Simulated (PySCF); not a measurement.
**NMR shielding calculation, with input and output: C6H7F3O2**

C6H7F3O2, SMILES O=C1CC[C@H](C(F)(F)F)CO1, computed with GIAO B3LYP/6-31G* NMR shielding, non-relativistic, gas phase (PySCF 2.14.0).

The geometry comes from this level: GFN2-xTB. Figures and captions count atoms from 1; the log counts them from 0 in places.

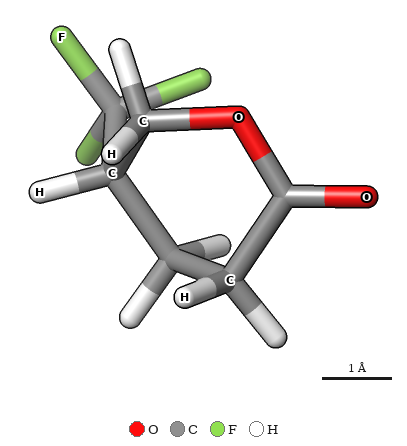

**Figure 1.** The structure (stick view, seen at a tilt). Bond lengths as drawn: C–C 1.52 to 1.54 Å, C–F 1.33 to 1.34 Å, C–H 1.09 to 1.10 Å and C–O 1.20 to 1.41 Å.

## Input
```
{"job": {"xc": "B3LYP", "basis": "6-31G*", "kind": "nmr", "pop": false}, "charge": 0, "multiplicity": 1}
O      2.785495     1.336866    -0.521739
C      1.862332     0.729715    -0.065519
C      1.596718    -0.744594    -0.297518
C      0.144899    -0.920673    -0.746588
C     -0.819401    -0.320428     0.293767
C     -1.911949     0.479296    -0.408906
F     -2.800608     0.980589     0.463722
F     -2.609662    -0.291324    -1.259121
F     -1.443542     1.507023    -1.118868
C     -0.063075     0.570589     1.295200
O      0.941601     1.354003     0.694218
H      2.284793    -1.104913    -1.060509
H      1.783162    -1.297048     0.626443
H     -0.075826    -1.976326    -0.904258
H      0.017344    -0.409284    -1.703413
H     -1.338242    -1.103653     0.854473
H      0.378809    -0.064726     2.072814
H     -0.741608     1.281206     1.774144
```

The first line tells a small driver script what to run in PySCF; the rest is the geometry in Å.

Launch command:
```bash
OMP_NUM_THREADS=1 python <driver script> task.json out
```

## What the program printed
```
coarse grid: 16288 points
cycle   1  E = -682.5605718955  dE =  2.006e+00  |g| = 1.321e+00  |ddm| = 4.158e+00
cycle   2  E = -681.8494581450  dE =  7.111e-01  |g| = 2.377e+00  |ddm| = 2.878e+00
cycle   3  E = -682.8475265619  dE = -9.981e-01  |g| = 4.012e-01  |ddm| = 2.194e+00
cycle   4  E = -682.8781339218  dE = -3.061e-02  |g| = 1.177e-01  |ddm| = 3.995e-01
cycle   5  E = -682.8803207326  dE = -2.187e-03  |g| = 3.847e-02  |ddm| = 1.030e-01
cycle   6  E = -682.8806434899  dE = -3.228e-04  |g| = 8.716e-03  |ddm| = 3.845e-02
cycle   7  E = -682.8806572849  dE = -1.380e-05  |g| = 2.802e-03  |ddm| = 7.996e-03
cycle   8  E = -682.8806587139  dE = -1.429e-06  |g| = 7.328e-04  |ddm| = 2.667e-03
final grid: 162080 points
cycle   9  E = -682.8274196443  dE = -3.332e-05  |g| = 8.708e-03  |ddm| = 2.741e-02
cycle  10  E = -682.8274013700  dE =  1.827e-05  |g| = 1.321e-02  |ddm| = 1.733e-02
cycle  11  E = -682.8274343064  dE = -3.294e-05  |g| = 1.893e-03  |ddm| = 1.084e-02
cycle  12  E = -682.8274349555  dE = -6.491e-07  |g| = 4.450e-04  |ddm| = 1.705e-03
cycle  13  E = -682.8274349897  dE = -3.417e-08  |g| = 1.412e-04  |ddm| = 4.269e-04
cycle  14  E = -682.8274349934  dE = -3.705e-09  |g| = 3.731e-05  |ddm| = 1.363e-04
cycle  15  E = -682.8274349936  dE = -2.390e-10  |g| = 1.316e-05  |ddm| = 3.511e-05
```

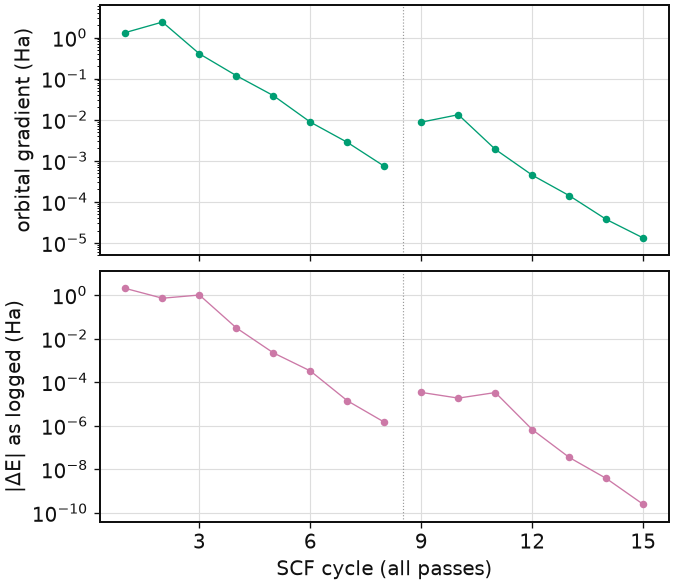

**Figure 2.** Convergence of the self-consistent field: orbital gradient and size of the energy change against the SCF cycle. The dotted line marks the change from a coarse to the final integration grid. The first 8 cycles use a coarse grid, the final grid takes over at cycle 9, and the field converges after 15 cycles in all.

```
converged SCF energy = -682.8274349936

GIAO shielding tensors (ppm)
atom      isotropic    diamagn.    paramagn.     s11        s22        s33       span
  0 O      -80.320     394.337    -474.658   -362.074   -172.230    293.344    655.418
  1 C       34.324     247.077    -212.752    -56.519     70.066     89.425    145.944
  2 C      163.036     250.209     -87.173    151.724    161.766    175.619     23.895
  3 C      170.368     246.804     -76.436    156.403    172.982    181.719     25.316
  4 C      151.596     248.538     -96.942    143.239    148.773    162.775     19.536
  5 C       63.468     243.045    -179.576     58.829     63.532     68.044      9.215
  6 F      281.296     472.072    -190.776    201.205    283.015    359.669    158.463
  7 F      276.301     472.863    -196.562    199.027    274.504    355.373    156.346
  8 F      286.569     476.705    -190.136    217.589    287.998    354.119    136.529
  9 C      129.724     244.601    -114.877    104.722    119.778    164.671     59.948
 10 O      149.264     396.390    -247.127    -46.200    238.341    255.650    301.850
 11 H       30.209      29.746       0.463     26.134     28.688     35.804      9.670
 12 H       30.172      30.453      -0.281     27.283     28.480     34.754      7.470
 13 H       30.240      30.417      -0.177     25.107     29.453     36.159     11.052
 14 H       30.343      31.821      -1.478     25.433     31.321     34.277      8.844
 15 H       30.244      30.713      -0.468     27.592     28.862     34.280      6.688
 16 H       28.248      30.217      -1.969     24.384     27.278     33.081      8.698
 17 H       27.798      29.634      -1.836     23.750     28.286     31.358      7.607
```

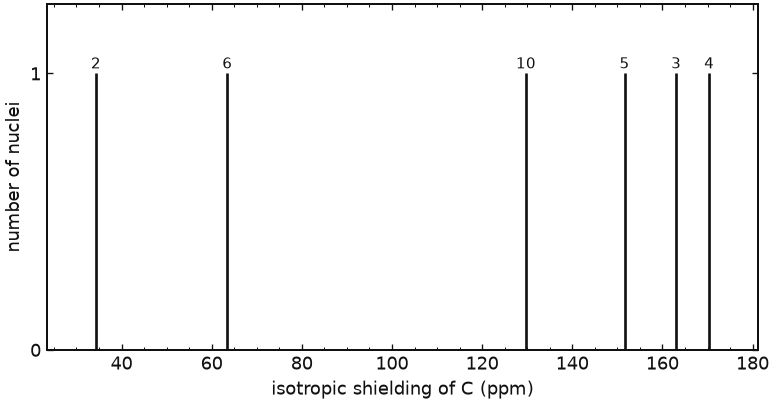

**Figure 3.** Isotropic shieldings of the carbon nuclei in this fixed geometry, labelled by atom number; shielding grows to the right, so chemical shift grows to the left. The least shielded is C2 (34.3 ppm), the most shielded C4 (170.4 ppm).

## Results in brief

```csv
quantity,value
outcome,converged
total energy,−682.827435 hartree
HOMO,−7.31 eV
LUMO,0.24 eV
dipole moment,4.54 D
"isotropic shielding, O",−80.3 to 149.3 ppm
"isotropic shielding, C",34.3 to 170.4 ppm
"isotropic shielding, F",276.3 to 286.6 ppm
"isotropic shielding, H",27.8 to 30.3 ppm
hardware,"1 CPU thread, shared host"
wall time,25 s
peak memory,0.83 GiB
```

Hardware used: one thread of AMD EPYC 7R13. The machine was shared with other jobs.
